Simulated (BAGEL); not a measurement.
# C2H7NSi (SMILES NC1C[SiH2]1) at HF/6-31G(d) (density fitting with cc-pvqz-jkfit, spherical functions)

Aim: the energy change on altering one bond length of C2H7NSi at HF/6-31G* (density fitting with cc-pvqz-jkfit, spherical functions), from 2 runs. 

The calculation is run with BAGEL 1.2.2.

2 further runs of the same task are left out: 1 that didn't finish, 1 set aside as unsound or not needed.

## 1. Starting point

C2H7NSi: 11 atoms, total charge 0, spin state singlet. SMILES: `NC1C[SiH2]1`. Geometry: relaxed at PBE0-D4/def2-TZVP. This is one conformer, not always the lowest.

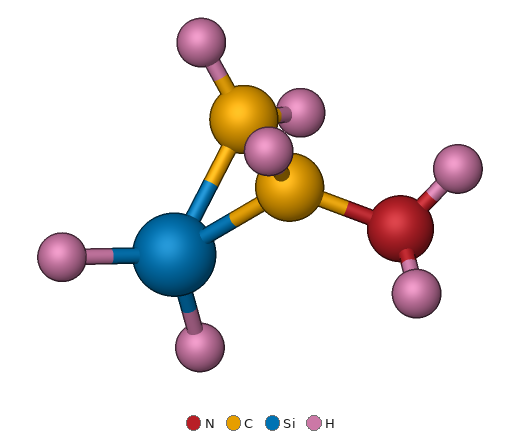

Viewed from a chosen angle; nitrogen red, carbon amber, silicon blue, hydrogen pink.

## 2. The energy at HF/6-31G(d) (density fitting with cc-pvqz-jkfit, spherical functions)

Input file input.json:

```json
{ "bagel": [

{
  "title": "molecule",
  "basis": "6-31gs.json",
  "df_basis": "cc-pvqz-jkfit",
  "angstrom": true,
  "geometry": [
    { "atom": "N", "xyz": [      -1.337200,       0.826100,      -0.314200 ] },
    { "atom": "C", "xyz": [       0.048100,       0.587400,      -0.015100 ] },
    { "atom": "C", "xyz": [       0.296100,      -0.519700,       1.025200 ] },
    { "atom": "Si", "xyz": [       0.845000,      -0.955900,      -0.685100 ] },
    { "atom": "H", "xyz": [      -1.450400,       1.288300,      -1.206000 ] },
    { "atom": "H", "xyz": [      -1.774000,       1.401500,       0.397500 ] },
    { "atom": "H", "xyz": [       0.701400,       1.454200,       0.118600 ] },
    { "atom": "H", "xyz": [       1.025100,      -0.311700,       1.801300 ] },
    { "atom": "H", "xyz": [      -0.607900,      -0.997000,       1.390600 ] },
    { "atom": "H", "xyz": [       2.288700,      -0.939900,      -1.005500 ] },
    { "atom": "H", "xyz": [       0.030300,      -1.890100,      -1.486800 ] }
  ]
},

{ "title": "hf" },

{ "title": "print", "file": "orbitals.molden", "orbitals": true }

]}
```

The basis set 6-31G* is read from a file made from the Basis Set Exchange's data (not shown).

Command:

```bash
$ BAGEL_NUM_THREADS=1 BAGEL input.json > input.out
```

What it wrote:

```text
* using 1 threads per process

  ===============================================================
  ===============================================================

  *** Geometry ***

  { "atom" : "N", "xyz" : [     -2.526942,      1.561103,     -0.593752 ] },
  { "atom" : "C", "xyz" : [      0.090896,      1.110025,     -0.028535 ] },
  { "atom" : "C", "xyz" : [      0.559548,     -0.982091,      1.937347 ] },
  { "atom" : "Si", "xyz" : [      1.596819,     -1.806389,     -1.294651 ] },
  { "atom" : "H", "xyz" : [     -2.740859,      2.434534,     -2.279010 ] },
  { "atom" : "H", "xyz" : [     -3.352374,      2.648451,      0.751166 ] },
  { "atom" : "H", "xyz" : [      1.325454,      2.748040,      0.224122 ] },
  { "atom" : "H", "xyz" : [      1.937158,     -0.589028,      3.403964 ] },
  { "atom" : "H", "xyz" : [     -1.148765,     -1.884057,      2.627853 ] },
  { "atom" : "H", "xyz" : [      4.325016,     -1.776154,     -1.900120 ] },
  { "atom" : "H", "xyz" : [      0.057259,     -3.571771,     -2.809645 ] },

  Number of auxiliary basis functions:      823

  Since a DF basis is specified, we compute 2- and 3-index integrals:
    o Being stored without compression. Storage requirement is 0.036 GB

  Number of basis functions:       74
  Number of electrons      :       40

    * METHOD: MOLECULE                             1.05

  *** RHF ***

  === Nuclear Repulsion ===
   165.7879334065

      * DIIS with orbital gradients will be used.

  === RHF iteration (6-31gs.json) ===
      0       -422.92291530          0.02003118           0.14
      1       -423.05945184          0.01036436           0.14
      2       -423.10275451          0.00188684           0.13
      3       -423.10451015          0.00028882           0.17
      4       -423.10455230          0.00009084           0.14
      5       -423.10455804          0.00002171           0.13
      6       -423.10455867          0.00000674           0.13
      7       -423.10455873          0.00000266           0.13
      8       -423.10455874          0.00000070           0.13
      9       -423.10455874          0.00000023           0.13
     10       -423.10455874          0.00000010           0.14
     11       -423.10455874          0.00000003           0.14
     12       -423.10455874          0.00000001           0.17
     13       -423.10455874          0.00000000           0.18
    * SCF iteration converged.

    * Permanent dipole moment:
           (   -0.149363,    -0.475647,     0.035533) a.u.

    * METHOD: HF                                   2.36

    * METHOD: PRINT                                0.03

  ===============================================================
```

Run time: 4.2 s. Hardware: 1 thread of AMD EPYC 7R43 (Zen 3), shared host; peak memory 0.15 GiB.

## 3. The distorted shape at the same level

Input file calc.json:

```json
{ "bagel" : [

{
  "title" : "molecule",
  "basis" : "6-31gs.json",
  "df_basis" : "cc-pvqz-jkfit",
  "angstrom" : "true",
  "geometry" : [
    { "atom" : "N", "xyz" : [      -1.533181,       0.566071,      -0.354308 ] },
    { "atom" : "C", "xyz" : [      -0.147881,       0.327371,      -0.055208 ] },
    { "atom" : "C", "xyz" : [       0.100119,      -0.779729,       0.985092 ] },
    { "atom" : "Si", "xyz" : [       0.649019,      -1.215929,      -0.725208 ] },
    { "atom" : "H", "xyz" : [      -1.646381,       1.028271,      -1.246108 ] },
    { "atom" : "H", "xyz" : [      -1.969981,       1.141471,       0.357392 ] },
    { "atom" : "H", "xyz" : [       0.701400,       1.454200,       0.118600 ] },
    { "atom" : "H", "xyz" : [       0.829119,      -0.571729,       1.761192 ] },
    { "atom" : "H", "xyz" : [      -0.803881,      -1.257029,       1.350492 ] },
    { "atom" : "H", "xyz" : [       2.092719,      -1.199929,      -1.045608 ] },
    { "atom" : "H", "xyz" : [      -0.165681,      -2.150129,      -1.526908 ] }
  ]
},

{ "title" : "hf" },

{ "title" : "print", "file" : "orbitals.molden", "orbitals" : "true" }

]}
```

The basis set 6-31G* is read from a file made from the Basis Set Exchange's data (not shown).

Command:

```bash
$ BAGEL_NUM_THREADS=1 BAGEL calc.json > calc.out
```

What it wrote:

```text
* using 1 threads per process

  ===============================================================
  ===============================================================

  *** Geometry ***

  { "atom" : "N", "xyz" : [     -2.897292,      1.069719,     -0.669545 ] },
  { "atom" : "C", "xyz" : [     -0.279455,      0.618642,     -0.104328 ] },
  { "atom" : "C", "xyz" : [      0.189197,     -1.473474,      1.861554 ] },
  { "atom" : "Si", "xyz" : [      1.226468,     -2.297773,     -1.370445 ] },
  { "atom" : "H", "xyz" : [     -3.111209,      1.943151,     -2.354803 ] },
  { "atom" : "H", "xyz" : [     -3.722725,      2.157068,      0.675373 ] },
  { "atom" : "H", "xyz" : [      1.325454,      2.748040,      0.224122 ] },
  { "atom" : "H", "xyz" : [      1.566808,     -1.080411,      3.328171 ] },
  { "atom" : "H", "xyz" : [     -1.519115,     -2.375441,      2.552060 ] },
  { "atom" : "H", "xyz" : [      3.954666,     -2.267537,     -1.975913 ] },
  { "atom" : "H", "xyz" : [     -0.313092,     -4.063155,     -2.885438 ] },

  Number of auxiliary basis functions:      823

  Since a DF basis is specified, we compute 2- and 3-index integrals:
    o Being stored without compression. Storage requirement is 0.036 GB

  Number of basis functions:       74
  Number of electrons      :       40

    * METHOD: MOLECULE                             1.13

  *** RHF ***

  === Nuclear Repulsion ===
   164.4330562537

      * DIIS with orbital gradients will be used.

  === RHF iteration (6-31gs.json) ===
      0       -422.88330875          0.01986524           0.18
      1       -423.01676868          0.01051317           0.15
      2       -423.06189885          0.00201336           0.16
      3       -423.06392792          0.00040207           0.15
      4       -423.06400875          0.00012532           0.16
      5       -423.06401994          0.00002984           0.15
      6       -423.06402104          0.00001097           0.15
      7       -423.06402115          0.00000364           0.17
      8       -423.06402117          0.00000100           0.16
      9       -423.06402117          0.00000037           0.14
     10       -423.06402117          0.00000016           0.15
     11       -423.06402117          0.00000005           0.14
     12       -423.06402117          0.00000002           0.18
     13       -423.06402117          0.00000001           0.14
    * SCF iteration converged.

    * Permanent dipole moment:
           (   -0.007079,    -0.263819,     0.069612) a.u.

    * METHOD: HF                                   2.61

    * METHOD: PRINT                                0.03

  ===============================================================
```

It took 4.5 s on 1 thread of AMD EPYC 7R43 (Zen 3), shared host; peak memory 0.15 GiB.

## 4. Summary of results

Level: HF/6-31G* (density fitting with cc-pvqz-jkfit, spherical functions).

```
                                                         quantity          value
                                        first shape: total energy  -423.10456 Eh
                                       first shape: dipole moment         1.27 D
                                         first shape: HOMO energy       -8.93 eV
                                         first shape: LUMO energy        3.88 eV
                                       first shape: HOMO–LUMO gap       12.81 eV
                                    distorted shape: total energy  -423.06402 Eh
                                   distorted shape: dipole moment         0.69 D
                                     distorted shape: HOMO energy       -8.86 eV
                                     distorted shape: LUMO energy        3.69 eV
                                   distorted shape: HOMO–LUMO gap       12.55 eV
energy change with the C2–H7 bond stretched from 1.094 to 1.422 Å       1.103 eV
```

With the C2–H7 bond stretched from 1.094 to 1.422 Å the energy rises by 1.10 eV (106 kJ/mol). The first shape isn't relaxed at this level, so the change isn't measured from a minimum.
